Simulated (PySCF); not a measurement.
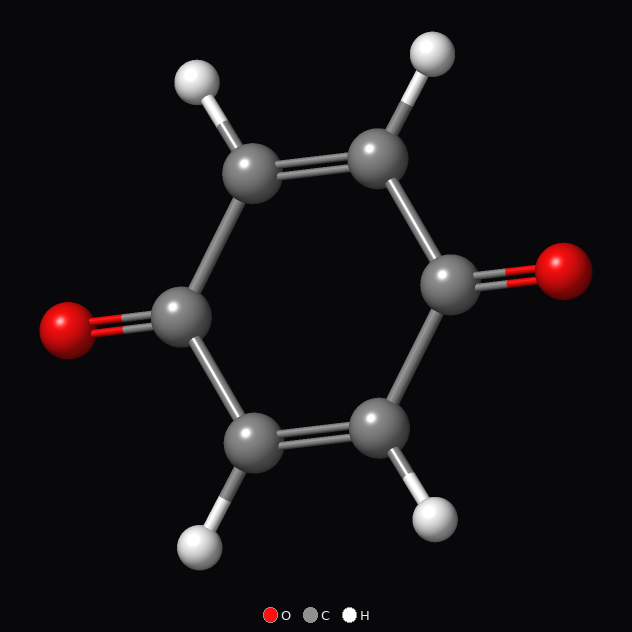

Rendered structure (ball-and-stick style). Multiple sticks mark multiple bonds (one Kekulé form).

The geometry was computed by an optimisation with PBE0-D3(BJ)/def2-SVP. No frequency run is at hand to confirm it as a minimum.

Q: Which formula does it have?

A: C₆H₄O₂, 12 atoms: 6 carbon, 4 hydrogen and 2 oxygen.

Q: How many bonds of each kind are drawn?

A: 6 C–C, 4 C–H, 2 C–O.

Q: Which point group does it belong to?

A: D2h.

Cost: the PBE0-D3(BJ)/def2-SVP geometry optimisation behind this (12 atoms in its input) took 28 s of wall time on one thread (processor not recorded).
